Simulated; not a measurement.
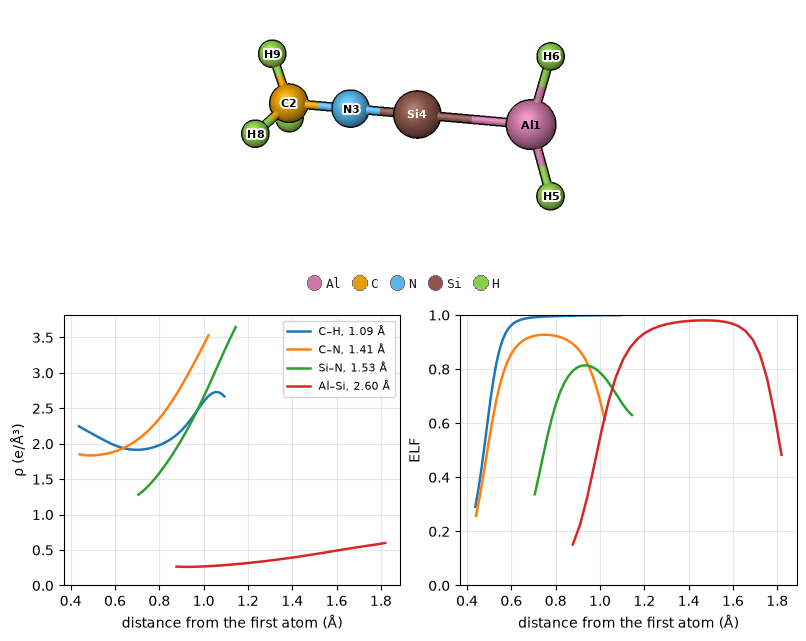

Figure 1: CH$_{5}$AlNSi (charge +1). Total electron density and electron localisation function along straight lines between neighbouring atoms. The curves leave out the atomic cores. The structure is drawn too.

Geometry: PBE0-D4/def2-TZVP.

Theory: RKS PBE0-D4/def2-TZVPP.

Input

```
crystal:
  periodic: [false, false, false]
  atoms:
    - {symbol: Al, position_ang: [-1.256686, 2.700288, -1.334814]}
    - {symbol: C, position_ang: [0.873731, -1.877224, 0.930228]}
    - {symbol: N, position_ang: [0.331337, -0.711439, 0.353776]}
    - {symbol: Si, position_ang: [-0.255943, 0.551124, -0.270034]}
    - {symbol: H, position_ang: [-1.246737, 2.479758, -2.877633]}
    - {symbol: H, position_ang: [-1.610184, 3.658547, -0.157620]}
    - {symbol: H, position_ang: [0.270797, -2.747969, 0.658016]}
    - {symbol: H, position_ang: [1.893504, -2.036937, 0.569142]}
    - {symbol: H, position_ang: [0.895197, -1.790049, 2.019362]}
basis:
  gaussian: {orbitals: def2-TZVPP}
total_charge: 1
hamiltonian: {xc: pbe0, dispersion: d4}
output: {orbitals: {seedname: orbitals}}
```

Launched as:

```sh
dft run in.yaml --threads 2 --pin off --events-out ev --progress --plain --max-ram 4352MiB
```

Compare the contacts.

C–H (1.09 Å): ρ at the midpoint is about 2.1 e/Å³; the ELF climbs to about 1 towards the hydrogen, as it does in any bond to H: an ordinary covalent bond to hydrogen.
C–N (1.41 Å): ρ is about 2.1 e/Å³ halfway, with its minimum of 1.8 e/Å³ about 0.5 Å from C; the ELF peaks at about 0.95 between the atoms, as expected for a covalent bond.
Si–N (1.53 Å): the density is about 1.4 e/Å³ at the midpoint; the ELF peaks at about 0.80 between the atoms; a short, strongly polar bond.
Al–Si (2.60 Å): the density is about 0.35 e/Å³ at the midpoint, with its minimum of 0.26 e/Å³ about 0.9 Å from Al; the ELF peaks at about 1 between the atoms, as expected for a shared electron pair.

The PBE0-D4/def2-TZVPP run behind this (9 atoms in its input) took 4.2 s of wall time on 2 threads of Intel Xeon Platinum 8259CL. The host was shared, so the time is rough. The program was a development build.
